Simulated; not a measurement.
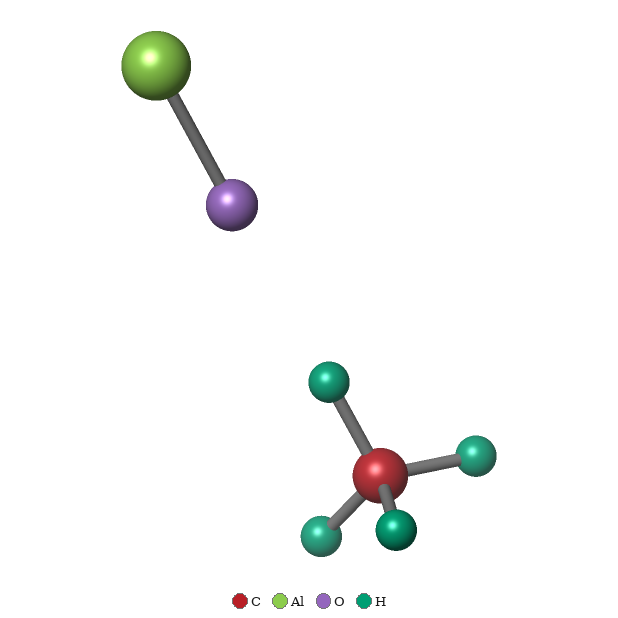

Charge −1, singlet. The geometry was computed by an optimisation with PBE0-D4/def2-TZVPD. No frequency run is at hand to confirm it as a minimum. Properties computed with RKS PBE-D4/def2-TZVPPD.

Q: What is the dispersion correction?

A: −9.0 kJ/mol.

Time and hardware: the PBE-D4/def2-TZVPPD run behind this (7 atoms in its input) took 1.8 s (wall time) on 2 threads of Arm Neoverse V2. The host was shared with other jobs. The program was a development build.
